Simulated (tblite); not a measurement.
Frequency calculation of Si$_{2}$H$_{2}$ClF$_{3}$

System: Si$_{2}$H$_{2}$ClF$_{3}$, SMILES F[Si](F)(F)[SiH2]Cl.
Method: GFN2-xTB, R-SCC (tblite 0.8.0).

The geometry was optimised with GFN2-xTB.

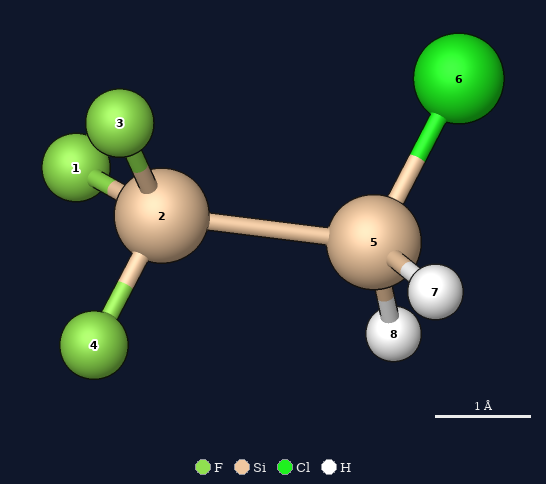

**Figure 1.** The structure (ball-and-stick view, seen at a tilt; atoms are numbered from 1 in the order of the input). Bond lengths as drawn: Cl–Si 2.00 Å, F–Si 1.59 Å, H–Si 1.47 Å and Si–Si 2.28 Å.

**Input (job.py)**
```python
import json
import numpy as np
from tblite.interface import Calculator
from tblite.interface import symbols_to_numbers
from ase.data import atomic_masses

symbols = list(map(str, np.loadtxt("start.xyz", skiprows=2, usecols=0, dtype=str, ndmin=1)))
numbers = np.array(symbols_to_numbers(symbols))
positions = np.loadtxt("start.xyz", skiprows=2, usecols=(1, 2, 3), ndmin=2) / 0.5291772

calc = Calculator("GFN2-xTB", numbers, positions, charge=0, uhf=0)
calc.set("verbosity", 0)
calc.set("accuracy", 0.01)
wfn = calc.singlepoint()
h = 0.005  # bohr
n = positions.size
H, D = np.zeros((n, n)), np.zeros((n, 3))
for a in range(n):
    g, d = [], []
    for sign in (1, -1):
        x = positions.ravel().copy()
        x[a] += sign * h
        calc.update(x.reshape(-1, 3))
        y = calc.singlepoint()
        g.append(y.get('gradient').ravel())
        d.append(y.get('dipole'))
    H[a], D[a] = (g[0] - g[1]) / (2 * h), (d[0] - d[1]) / (2 * h)
mass = np.repeat(atomic_masses[numbers], 3)
H = (H + H.T) / 2 / np.sqrt(np.outer(mass, mass))
# project out translations and rotations
com = positions - atomic_masses[numbers] @ positions / atomic_masses[numbers].sum()
T = [np.tile(v, len(numbers)) for v in np.eye(3)] + [np.cross(com, v).ravel() for v in np.eye(3)]
U, sv, _ = np.linalg.svd((np.array(T) * np.sqrt(mass)).T)
Q = U[:, (sv > 1e-3 * sv.max()).sum():]
w, V = np.linalg.eigh(Q.T @ H @ Q)
freq = np.sign(w) * np.sqrt(np.abs(w)) * 5140.487
inten = (((Q @ V).T / np.sqrt(mass)) @ D) ** 2
inten = inten.sum(axis=1) * 974.88
print(f"E = {wfn.get('energy'):.8f} Eh, max gradient {np.abs(wfn.get('gradient')).max():.2e} Eh/bohr")
print("mode   frequency/cm^-1   IR/(km/mol)")
for i, (v, s) in enumerate(zip(freq, inten), 1):
    print(f"{i:4d} {v:14.2f} {s:14.3f}")
zpe = freq[freq > 0].sum() / 2 / 219474.63
print(f"imaginary modes: {(freq < -10).sum()}, zero-point energy {zpe:.6f} Eh = {zpe * 627.5095:.4f} kcal/mol")
out = {k: np.asarray(wfn.get(k)).tolist() for k in ("energy", "gradient", "charges", "dipole", "orbital-energies", "orbital-occupations")}
out.update(symbols=symbols, positions=(positions * 0.529177210903).tolist(), frequencies=freq.tolist(), intensities=inten.tolist(), zpe=zpe)
json.dump(out, open("results.json", "w"))
```

**File start.xyz**
```
8

F      0.123272    -1.601237     1.655952
Si     0.641325    -0.825865     0.367821
F      2.132690    -0.457399     0.778821
F      0.860080    -2.007999    -0.672643
Si    -0.674392     0.833102    -0.481557
Cl    -0.941619     2.323096     0.832655
H     -0.061194     1.386465    -1.692563
H     -1.987861     0.292737    -0.844286
```

Machine: 1 thread of Intel Xeon @ 2.50GHz (Skylake/Cascade Lake), 189 GiB of memory available, shared host.

Launched with:
```bash
python job.py
```

**Output**
```
E = -23.45947987 Eh, max gradient 2.66e-05 Eh/bohr
mode   frequency/cm^-1   IR/(km/mol)
   1          10.23          1.330
   2          82.66          3.732
   3         112.85          1.821
   4         146.28          0.741
   5         225.09         23.019
   6         232.11         25.852
   7         264.16        124.662
   8         440.96         34.971
   9         457.33         68.125
  10         547.74         11.776
  11         590.15          0.965
  12         698.36        496.634
  13         789.01        255.549
  14         864.83        110.883
  15         898.66        209.353
  16         899.27        225.068
  17        2229.25        278.621
  18        2246.57        115.734
imaginary modes: 0, zero-point energy 0.026735 Eh = 16.7767 kcal/mol
```

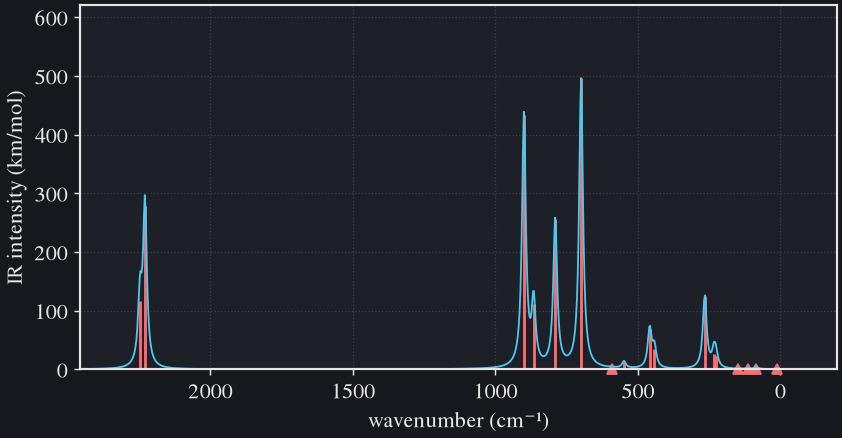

**Figure 2.** Harmonic infrared spectrum, unscaled: sticks (degenerate modes added up, dark ones marked on the axis) with a Lorentzian envelope of 16 cm⁻¹ full width, scaled to the tallest stick. 18 modes from 10 to 2247 cm⁻¹, none imaginary. The strongest line is at 698 cm⁻¹ (497 km/mol).

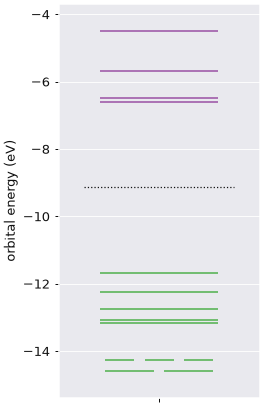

**Figure 3.** Orbital energies near the frontier; the dotted line parts filled from empty levels, and levels within 0.02 eV of each other stand side by side. Highest filled −11.67 eV, lowest empty −6.61 eV, 5.06 eV apart.

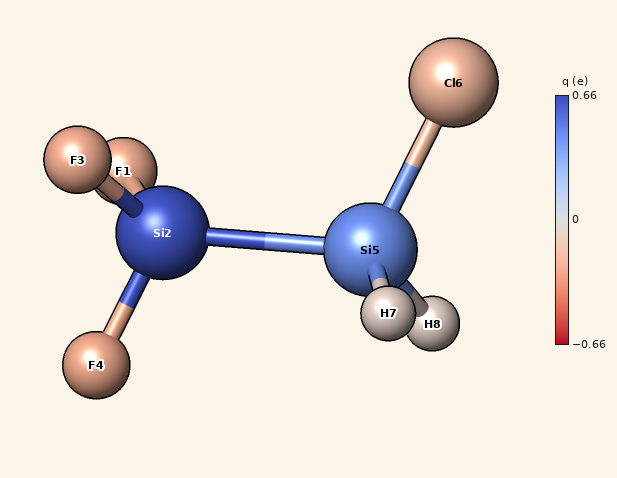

**Figure 4.** Mulliken charges, as the colour of each atom (ball-and-stick view, seen at a tilt; atoms are numbered from 1 in the order of the input). By element: F −0.25 to −0.24, Si +0.44 to +0.63, Cl −0.21 and H −0.06 e.

**Summary**

```tsv
quantity	value
outcome	converged
total energy	−23.459480 hartree
basis functions	41
largest force	0.002 eV/Å
HOMO	−11.67 eV
LUMO	−6.61 eV
zero-point energy	0.026735 hartree
dipole moment	2.94 D
wavenumbers, lowest and highest	10 and 2247 cm⁻¹
wall time	2.4 s
peak memory	0.067 GiB
```
